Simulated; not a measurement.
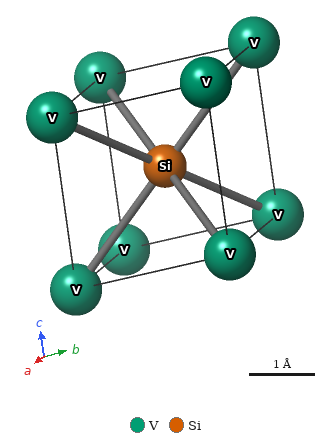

Figure 1. The structure (ball-and-stick view of the reduced cell, seen slightly off an axis). Near neighbours in the crystal (not all of them lie inside the picture): V has 6 Si at 2.46 Å; Si has 6 V at 2.46 Å.

Run report: VSi, single-point calculation

- system: VSi (2 atoms in the cell)
- method: DFT PBE, scalar-relativistic, plane waves, PAW, spin-polarised

The structure was made by swapping elements on the sites of another compound; it need not be a known phase. It belongs to a series of runs on one base structure; here: FeO type (R-3m, No. 166).

## The program's output
```
Engine: dft, x86_64-unknown-linux-gnu
Pseudopotentials: kind: paw
Pseudopotential: V, paw, valence charge 13, recommended cutoff 420 eV (normal), V.paw
Pseudopotential: Si, paw, valence charge 4, recommended cutoff 420 eV (normal), Si.paw
Functional definition: PBE
  parameter kappa = 0.804
  parameter beta = 0.06672455060314922
  exchange = pbe_x(kappa = kappa, mu = beta*pi^2/3)
  correlation = pbe_c(beta = beta)
Crystal: 2 atoms, lattice volume = 29.772 Å³
Basis set: ecut = 420 eV, 561 PW (Γ), exchange–correlation on 48×48×48 points (8 copies of the dense FFT grid, shifted against one another)
Bands: 14, of which v1, the nominal top of the filled ones, is band 9 counted from 1 (8 counted from 0)
Symmetry: 12 space group operations
Space group: R-3m (ITA 166), of the structure as read, at distance tolerance 3.1e-5 Å
Magnetic group: BNS 166.97 (UNI 1327), of the structure as read, at distance tolerance 3.1e-5 Å
k-points: 32 of 216
Non-local potential: V, projectors of the file, l = 0: 3, l = 1: 2, l = 2: 3, l = 3: 1
Non-local potential: Si, projectors of the file, l = 0: 2, l = 1: 2, l = 2: 2
PAW form: soft (Blöchl's): semilocal exchange-correlation on the pseudo side does not see the compensation charge
PAW one-centre angular grid: V, 590 points (default); XC on 64 Gauss nodes
PAW one-centre angular grid: Si, 110 points (default); XC on 64 Gauss nodes
Initial density: superposition of atomic densities (chi_scale 0.1, normalization cell)
Starting moments: Σ|m| = 2 μB on 1 of 2 sites
Initial wavefunctions: pseudopotential atomic-orbital guess
Functional: x = pbe(κ = 0.804, μ = 0.2195149727645171), c = pbe(β = 0.06672455060314922)
SCF iter   1: F=—  HF=-3547.952127 eV  |F-HF|=—  |Δ(HF+E_count)|=         —  Δρ=8.04e-2 (↑8.04e-2 ↓4.63e-2)  dr2=6.17e-1  dr2_m=1.02e0  M=0.916 μB ∫|m|=1.052 μB  β_m=0.30  ethr=3.10e-3  ⟨swp⟩=4.6  Hψ=4462  notcnv=0
preconditioner: auto → none  [metal: Δε(μ)=0.028 eV  Ē_g=7.189 eV  σ=0.100 eV  W_gap=0.16  n_scr=8 (ndim 8)  ℏωp=20.4 eV  f_vac=0.000  D(μ)=1.61/eV (n_scr^D=14)  sad-step TF]
SCF iter   2: F=—  HF=-3547.988319 eV  |F-HF|=—  |Δ(HF+E_count)|=   3.62e-2  Δρ=4.27e-2 (↑4.27e-2 ↓4.26e-2)  dr2=5.51e-2  dr2_m=4.65e-1  M=0.939 μB ∫|m|=1.074 μB  β_m=0.30  ethr=3.10e-3  ⟨swp⟩=2.0  Hψ=1699  notcnv=0  defer=35
SCF iter   3: F=—  HF=-3548.058830 eV  |F-HF|=—  |Δ(HF+E_count)|=   7.05e-2  Δρ=3.27e-2 (↑3.27e-2 ↓3.17e-2)  dr2=2.70e-2  dr2_m=2.68e-1  M=0.916 μB ∫|m|=1.036 μB  β_m=0.30  ethr=3.24e-4  ⟨swp⟩=2.0  Hψ=1101  notcnv=0  defer=38
SCF iter   4: F=—  HF=-3548.102092 eV  |F-HF|=—  |Δ(HF+E_count)|=   4.33e-2  Δρ=2.50e-2 (↑2.25e-2 ↓2.50e-2)  dr2=1.53e-3  dr2_m=1.53e-1  M=0.894 μB ∫|m|=1.005 μB  β_m=0.30  ethr=1.59e-4  ⟨swp⟩=2.7  Hψ=1626  notcnv=0  defer=38
SCF iter   5: F=—  HF=-3548.122824 eV  |F-HF|=—  |Δ(HF+E_count)|=   2.07e-2  Δρ=1.99e-2 (↑1.99e-2 ↓1.93e-2)  dr2=3.07e-4  dr2_m=1.05e-1  M=0.852 μB ∫|m|=0.951 μB  β_m=0.30  ethr=9.03e-6  ⟨swp⟩=2.1  Hψ=1290  notcnv=0  defer=38
SCF iter   6: F=—  HF=-3548.136475 eV  |F-HF|=—  |Δ(HF+E_count)|=   1.37e-2  Δρ=1.67e-2 (↑1.66e-2 ↓1.67e-2)  dr2=1.93e-5  dr2_m=7.58e-2  M=0.802 μB ∫|m|=0.896 μB  β_m=0.30  ethr=1.81e-6  ⟨swp⟩=2.1  Hψ=1399  notcnv=0  defer=38
Mixer restart at iter 6: flushing history
spin-set hold released at iteration 6 (site moments contracting): the magnetisation degrees of freedom join the quasi-Newton model from the next iteration; the mixer history was flushed
SCF iter   7: F=—  HF=-3548.146419 eV  |F-HF|=—  |Δ(HF+E_count)|=   9.94e-3  Δρ=1.54e-2 (↑1.54e-2 ↓1.47e-2)  dr2=1.89e-4  dr2_m=6.19e-2  M=0.742 μB ∫|m|=0.830 μB  β_m=0.26  ethr=1.14e-7  ⟨swp⟩=2.9  Hψ=1587  notcnv=0  defer=38
SCF iter   8: F=—  HF=-3548.178718 eV  |F-HF|=—  |Δ(HF+E_count)|=   3.23e-2  Δρ=1.46e-2 (↑8.09e-3 ↓1.46e-2)  dr2=1.76e-2  dr2_m=3.48e-2  M=0.500 μB ∫|m|=0.573 μB  β_m=0.38  ethr=1.14e-7  ⟨swp⟩=3.6  Hψ=1974  notcnv=0  defer=38
SCF iter   9: F=—  HF=-3548.212011 eV  |F-HF|=—  |Δ(HF+E_count)|=   3.33e-2  Δρ=6.43e-3 (↑6.43e-3 ↓3.68e-3)  dr2=9.94e-3  dr2_m=5.53e-3  M=0.124 μB ∫|m|=0.187 μB  β_m=0.56  ethr=1.14e-7  ⟨swp⟩=4.1  Hψ=2360  notcnv=0  defer=38
SCF iter  10: F=—  HF=-3548.220667 eV  |F-HF|=—  |Δ(HF+E_count)|=   8.66e-3  Δρ=2.59e-3 (↑2.59e-3 ↓2.37e-3)  dr2=2.91e-5  dr2_m=1.67e-3  M=0.030 μB ∫|m|=0.055 μB  β_m=0.70  ethr=1.14e-7  ⟨swp⟩=3.9  Hψ=2146  notcnv=0  defer=40
SCF iter  11: F=—  HF=-3548.221176 eV  |F-HF|=—  |Δ(HF+E_count)|=   5.10e-4  Δρ=3.15e-3 (↑3.15e-3 ↓2.04e-3)  dr2=5.55e-4  dr2_m=1.81e-3  M=0.081 μB ∫|m|=0.110 μB  β_m=0.75  ethr=1.14e-7  ⟨swp⟩=2.8  Hψ=1723  notcnv=0  defer=34
SCF iter  12: F=—  HF=-3548.223004 eV  |F-HF|=—  |Δ(HF+E_count)|=   1.83e-3  Δρ=6.97e-4 (↑4.60e-4 ↓6.97e-4)  dr2=2.56e-5  dr2_m=8.73e-5  M=0.028 μB ∫|m|=0.038 μB  β_m=0.73  ethr=1.14e-7  ⟨swp⟩=3.1  Hψ=1711  notcnv=0  defer=33
SCF iter  13: F=—  HF=-3548.223178 eV  |F-HF|=—  |Δ(HF+E_count)|=   1.75e-4  Δρ=3.80e-4 (↑1.33e-4 ↓3.80e-4)  dr2=7.96e-5  dr2_m=6.56e-6  M=0.007 μB ∫|m|=0.011 μB  β_m=0.87  ethr=1.14e-7  ⟨swp⟩=2.4  Hψ=1509  notcnv=0  defer=32
SCF iter  14: F=—  HF=-3548.223187 eV  |F-HF|=—  |Δ(HF+E_count)|=   8.05e-6  Δρ=2.09e-4 (↑2.09e-4 ↓1.13e-4)  dr2=2.93e-5  dr2_m=2.02e-6  M=-0.003 μB ∫|m|=0.003 μB  β_m=0.93  ethr=1.14e-7  ⟨swp⟩=2.1  Hψ=1230  notcnv=0  defer=32
SCF iter  15: F=—  HF=-3548.223185 eV  |F-HF|=—  |Δ(HF+E_count)|=   1.31e-6  Δρ=6.12e-5 (↑3.47e-5 ↓6.12e-5)  dr2=3.38e-6  dr2_m=6.67e-8  M=-0.000 μB ∫|m|=0.000 μB  β_m=0.94  ethr=1.14e-7  ⟨swp⟩=2.2  Hψ=1136  notcnv=0  defer=31
SCF iter  16: F=—  HF=-3548.223185 eV  |F-HF|=—  |Δ(HF+E_count)|=   3.32e-7  Δρ=2.63e-5 (↑1.45e-5 ↓2.63e-5)  dr2=5.88e-7  dr2_m=1.16e-8  M=-0.000 μB ∫|m|=0.000 μB  β_m=0.97  ethr=1.99e-8  ⟨swp⟩=1.0  Hψ=862  notcnv=0  defer=31
iter 17 did not close the SCF: its close was put off for a magnetic moment that had not settled (scf_convergence_deferred on its scf_iter line)
SCF iter  17: F=-3548.223185 eV  HF=-3548.223185 eV  |F-HF|=2.08e-9  |Δ(HF+E_count)|=   7.57e-8  Δρ=5.29e-6 (↑4.63e-6 ↓5.29e-6)  dr2=2.16e-10  dr2_m=6.68e-9  M=0.000 μB ∫|m|=0.000 μB  β_m=0.95  ethr=5.88e-10  ⟨swp⟩=4.9  Hψ=3218  notcnv=0
iter 18 did not close the SCF: its close was put off for a magnetic moment that had not settled (scf_convergence_deferred on its scf_iter line)
SCF iter  18: F=-3548.223185 eV  HF=-3548.223185 eV  |F-HF|=7.64e-11  |Δ(HF+E_count)|=   7.35e-9  Δρ=1.70e-6 (↑1.19e-6 ↓1.70e-6)  dr2=1.30e-10  dr2_m=5.60e-10  M=0.000 μB ∫|m|=0.000 μB  β_m=0.97  ethr=1.27e-12  ⟨swp⟩=1.0  Hψ=2784  notcnv=0
SCF iter  19: F=-3548.223185 eV  HF=-3548.223185 eV  |F-HF|=0.00e0  |Δ(HF+E_count)|=  6.02e-10  Δρ=2.31e-7 (↑1.50e-7 ↓2.31e-7)  dr2=2.97e-12  dr2_m=9.72e-12  M=0.000 μB ∫|m|=0.000 μB  ethr=1.00e-12  ⟨swp⟩=1.0  Hψ=2627  notcnv=0
WARN: the starting moments were not kept: the SCF closed with an absolute magnetisation of 9.5e-6 μB, where they sum to 2 μB in size (1 site). That is at most 0.1 of that sum. Measured as dr2_m measures the in/out step, that magnetisation stands 6.0e-11 eV from none, at or under the dr2_threshold of 1.0e-7 eV: it is no larger than a step whose dr2_m would equal this threshold. The system may hold no moment; this SCF shows only that its start led to no more than that. To try another start: raise the starting moments (crystal.atoms[].spin, magnetization.per_species, magnetization.initial_magnetization, or on a non-collinear deck that types none of these the spinor_matrix: blocks that start its atoms; where the total moment is fixed, keep their sum and leave initial_magnetization as it is; typed ones take the place of any that the run laid by itself, positive ones on a crystal's lanthanoids without a Hubbard term where scf.initial_density.shell_occupations: [] is typed) or, if the notice of its spin-set hold's release reads "site moments contracting" or "site moments show no strong build", lengthen the hold (scf.mixing.spin_hold: { on: { confirm: 4 } }). Each may lead to a state that holds a moment. A second SCF, from the converged charge density, with the starting moments and any scf.initial_density.shell_occupations laid on it anew, would have followed, and was not run: the deck does not ask for one (magnetization.retry_lost_moments is false, the default). To let it run, set magnetization.retry_lost_moments: true and run the deck again, where that key's refused combinations let it; where memory then withholds it, that run's warning says so.
SCF 1 converged in 19 iterations: F = -3548.223185 eV  dr2 = 2.97e-12
  greatest PAW one-centre occupation: 0.999 electrons in one spin orbital (limit 2), on the V atom at site 0 (counted from 0), in its partial waves of l = 0
```

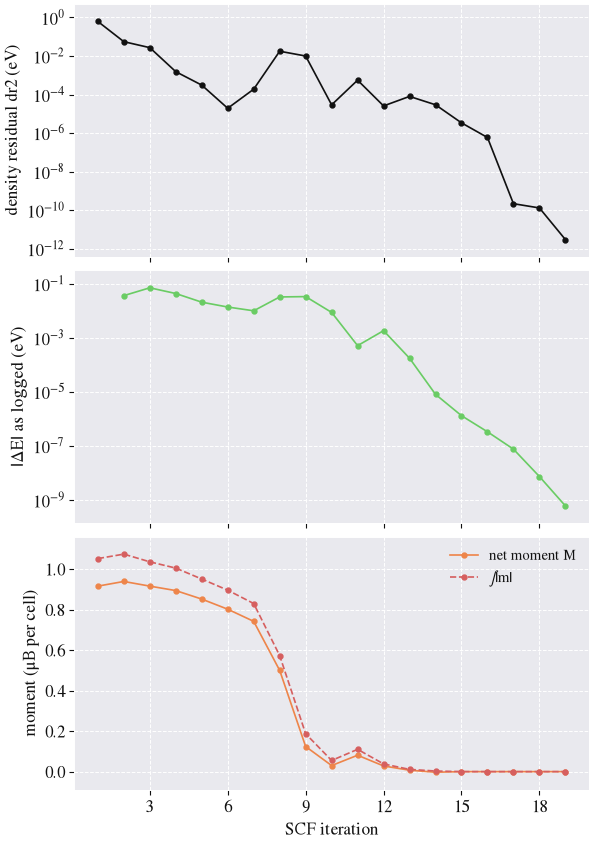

Figure 2. Convergence of the self-consistent field: density residual dr2, size of the energy change and magnetic moment against the SCF iteration. The residual falls unevenly and jumps up by a factor of two or more 4 times on the way down. The net moment goes from 0.9 to 0.0 μB per cell, and ∫|m| falls to zero.

```
SCF converged after 19 iterations
Magnetization: 0.0000 μB (8.5000 up, 8.5000 down)
Absolute magnetization: 0.0000 μB (∫|ρ↑−ρ↓|, with the PAW one-centre terms)
Spin contamination: 0.0000 ħ² per cell (⟨S²⟩ above its minimum at these occupations)
Per-site moments (μB) at R_I (Å): [(7.756374460045921e-6, 1.0147807694022013), (-5.86452881142446e-7, 1.0147807694022013)]
Free energy (F): -3548.223185 eV
Harris-Foulkes:  -3548.223185 eV  (|F-HF|=0.00e0)
Internal energy: -3548.214126 eV  (E = F + TS)
E sigma→0 (E₀):  -3548.218656 eV
Entropy (-TS):   -0.009058 eV (-4.529 meV/atom)
Fermi energy:    12.550659 eV
--- Per-component energies (eV) ---
  E_band       = -179.645187
  E_kinetic    = 377.638918
  E_local      = -1251.574425  (includes V_loc(G=0)·N_el)
  E_nonlocal   = -18.126154
  E_hartree    = 563.326238
  E_xc         = -186.040682
  E_vxc        = -212.609527  (∫ρ·V_xc dr)
  E_paw        = -1626.327673  (= ΣΔE_a)
  E_vpaw       = -201.626668  (= ΣTr[D̂ρ^β])
  E_aug_tail   = 0.000268  (compensation charges beyond the density's cutoff)
  E_ewald      = -1407.110617
  E_smearing   = -0.009058  (= −TS)
  E_closure    = 0.000000  (closes the sum)
  Σ components = -3548.223185   (vs F -3548.223185, Δ=0.00e0)
--- Forces (eV/Å), atoms counted from 1 ---
  atom   1  V      0.00000000     0.00000000     0.00000000
  atom   2  Si     0.00000000     0.00000000    -0.00000000
  max |Σ_I F_I| component: 5.26e-31 eV/Å
--- Stress (GPa, compression-positive) ---
       -2.369028       0.000000      -0.000000
        0.000000      -2.369028       0.000000
       -0.000000       0.000000      -2.450636
  P = ⅓ Tr σ = -2.3962 GPa (-23.962 kbar)
--- Band table (eV; the first three rows and the last of 64) ---
  k-point 0 ↑: bands = ["-51.9144", "-25.7604", "-25.7546", "-25.7546", "1.4443", "11.5610", "11.6647", "11.6647", "11.9062", "11.9062", "15.8795", "16.0968", "16.0968", "22.7886"]
  k-point 1 ↑: bands = ["-51.9126", "-25.7748", "-25.7622", "-25.7575", "1.9621", "10.8774", "11.2034", "11.2713", "11.9659", "12.0222", "15.0462", "16.8217", "16.9647", "21.0897"]
  k-point 2 ↑: bands = ["-51.9092", "-25.8131", "-25.7675", "-25.7633", "3.4189", "8.6834", "10.3665", "10.4537", "12.6958", "12.7602", "14.1803", "18.3063", "18.3948", "19.0603"]
  k-point 31 ↓: bands = ["-51.9080", "-25.8335", "-25.7645", "-25.7645", "4.8758", "6.6737", "10.1727", "10.1727", "13.1679", "13.1679", "13.9720", "18.3056", "19.6063", "19.6063"]
--- Löwdin populations: 2 sites ---
  site symbol       q [e]    m [muB]
     0      V     12.4983     0.0000
     1     Si      4.3739    -0.0000
  spilling = 0.007514 (of n_electrons = 17.000000)
```

## File populations.tsv
```
# site	symbol	l	j	q_up	q_dn
# orbitals = lowdin
# n_electrons = 17.000000
# spilling = 0.007514
0	V	0_3S	-	0.988619	0.988619
0	V	0_4S	-	0.204740	0.204740
0	V	1_3P	-	2.988889	2.988889
0	V	2_3D	-	2.066929	2.066920
1	Si	0_3S	-	0.696308	0.696308
1	Si	1_3P	-	1.490646	1.490647
```

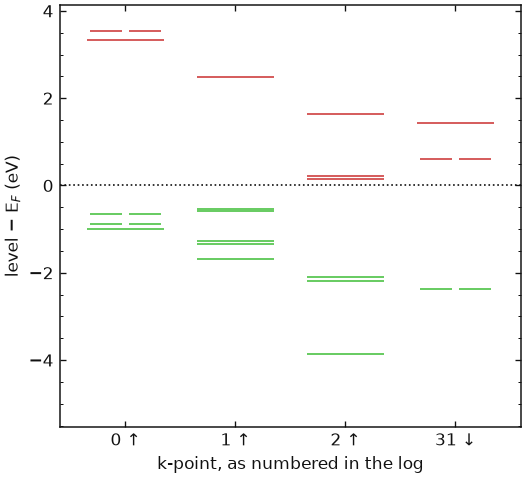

Figure 3. Kohn–Sham levels near the Fermi level (dotted) at the few k-points that the log prints; levels within 0.02 eV of each other stand side by side. The system is metallic on the full mesh.

This output came from the following input.

## The input
```yaml
crystal:
  lattice:
    - [1.7307786227, 0.9992655037, 2.8690352475]
    - [-1.7307786227, 0.9992655037, 2.8690352475]
    - [0.0, -1.9985310075, 2.8690352475]
  atoms:
    - { symbol: V, position: [0.0, 0.0, 0.0], spin: 2.0 }
    - { symbol: Si, position: [0.5, 0.5, 0.5] }
basis:
  ecutwfc: 420
kpoints:
  mp_grid: { grid: [6, 6, 6] }
hamiltonian:
  xc: pbe
scf:
  occupations: { method: gaussian, width: 0.1 }
  lower_state_search: "off"
output:
  forces: true
  stress: true
  eigenvalues: true
  populations: true
magnetization:
  spin_polarized: true
```

Launched with:
```bash
dft run input.yaml --threads 1 --pin off --max-ram 2560MiB --backend cpu --events-out ev --progress --plain --runs-dir out
```

## Summary

```json
{"quantity": "outcome", "value": "converged"}
{"quantity": "space group (tolerance 0.01 Å)", "value": "R-3m (166)"}
{"quantity": "electrons treated", "value": "17"}
{"quantity": "free energy", "value": "−3548.2232 eV"}
{"quantity": "Fermi energy", "value": "12.551 eV"}
{"quantity": "gap on the k-point mesh", "value": "none (metallic)"}
{"quantity": "net moment of the cell", "value": "0.00 μB"}
{"quantity": "integrated absolute moment", "value": "0.00 μB"}
{"quantity": "pressure", "value": "−2.40 GPa"}
{"quantity": "largest force (length of the vector)", "value": "under 0.001 eV/Å"}
{"quantity": "hardware", "value": "1 thread of Intel Xeon (Sapphire Rapids), 176 GiB of memory available, shared host"}
{"quantity": "wall time", "value": "5 s"}
{"quantity": "peak memory", "value": "0.33 GiB"}
```

## Notes

Warnings of the run: some starting moments were not kept.
